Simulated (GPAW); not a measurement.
# BP: crystal density minus free atoms

BP in the cubic space group F4̄3m; a = 4.551 Å. Plotted is the PBE density from GPAW (a 550 eV cutoff and 7 × 7 × 7 k-points) minus the superposed densities of free spherical atoms, in a plane that holds the shortest P–B distance. The cell and the atoms were relaxed with PBE first. Orange marks more electrons than in the free atoms, purple fewer; grey discs hide the 0.65 Å about each nucleus in or near the plane.

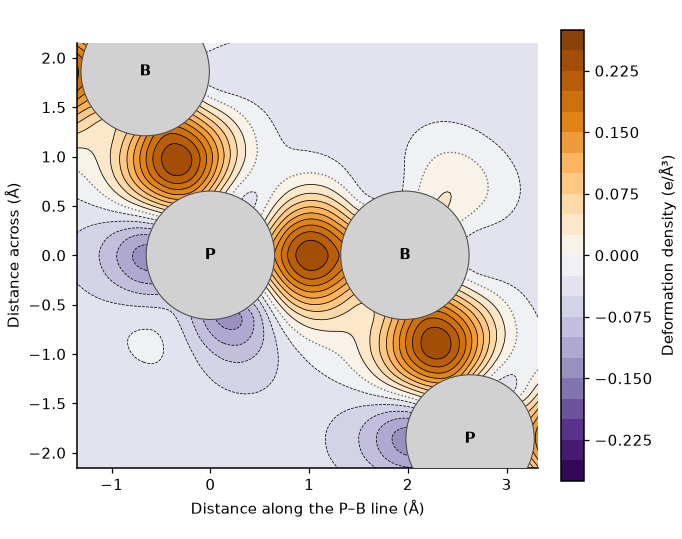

P and B are 1.97 Å apart, and the deformation density between them is highest about halfway, at 0.261 e/Å³. Such a ridge between two nuclei is what a covalent bond looks like: electrons are shared there. In the whole cell, more than half an ångström from the nuclei, the deformation density runs from −0.155 to 0.263 e/Å³.

Values given without a source come from calculations.

Measured cost: 3.8 s on 4 MPI ranks of Intel Xeon Platinum 8559C (Emerald Rapids), shared host (GPAW, SCF and density, PBE, BP, 2 atoms, k-mesh 7×7×7, cutoff 550 eV).
